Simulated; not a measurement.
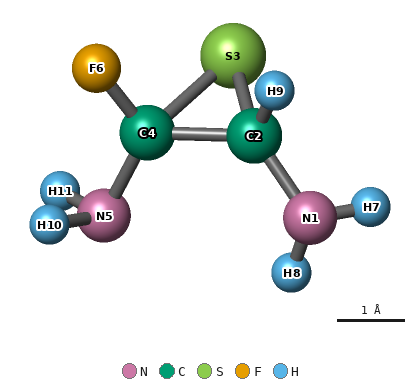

Figure 1. The structure as given in the input (ball-and-stick view, seen at a tilt; atoms are numbered from 1 in the order of the input). Bond lengths as drawn: C–C 1.65 Å, C–F 1.36 Å, C–H 1.05 Å, C–N 1.49 to 1.58 Å, C–S 1.83 to 1.96 Å and H–N 0.96 to 1.24 Å.

## C2H5FN2S: molecular dynamics

The run: molecular dynamics of C2H5FN2S. Method and program: UKS PBE0-D4/STO-3G.

One setting was made poor on purpose. It belongs to a series of runs on one base structure; here: an input spoilt on purpose.

### Input
```yaml
crystal:
  periodic: [false, false, false]
  atoms:
    - { symbol: "N", position_ang: [-1.495179, -0.946486, 0.774983] }
    - { symbol: C, position_ang: [-0.213258, -0.206524, 0.970906] }
    - { symbol: S, position_ang: [1.562344, -0.649672, 0.942341] }
    - { symbol: C, position_ang: [0.608903, 0.646529, -0.182827] }
    - { symbol: "N", position_ang: [0.338676, 0.346083, -1.710991] }
    - { symbol: F, position_ang: [1.24926, 1.775942, 0.213135] }
    - { symbol: H, position_ang: [-1.529772, -1.729151, 1.325554] }
    - { symbol: H, position_ang: [-1.681182, -1.302683, -0.174757] }
    - { symbol: H, position_ang: [-0.247475, 0.229305, 1.923571] }
    - { symbol: H, position_ang: [-0.018423, 1.518645, -1.895373] }
    - { symbol: H, position_ang: [1.289636, 0.348145, -2.234583] }
magnetization:
  spin_polarized: true
basis:
  gaussian: { orbitals: STO-3G }
hamiltonian:
  xc: pbe0
  dispersion: d4
md:
  timestep: 0.5
  n_steps: 25
  ensemble: nve
  temperature: 500.0
  initial_velocities: maxwell_boltzmann
  seed: 603392
  friction: 0.01
```

Launch command:
```bash
dft run input.yaml --threads 1 --pin off --max-ram 2048MiB --backend cpu --events-out ev --progress --plain --runs-dir out
```

### Log
```
Error: invalid value for `md.friction`: only applies to ensemble: nvt_langevin or npt_langevin — drop it or switch ensemble
```

### Outcome

- outcome: refused by the program
- hardware: 1 thread of Intel Xeon @ 2.50GHz (Skylake/Cascade Lake), 12 GiB of memory available, shared host

### What went wrong

The program refused the input: “invalid value for `md.friction`: only applies to ensemble: nvt_langevin or npt_langevin — drop it or switch ensemble” A deliberately poor setting: bad input.

Time and hardware: the PBE0-D4/STO-3G dynamics run behind this (11 atoms in its input) lasted 0.03 s of wall time on one thread of Intel Xeon Platinum 8259CL (Skylake/Cascade Lake). The machine was shared, so the time is rough. The program was a development build.
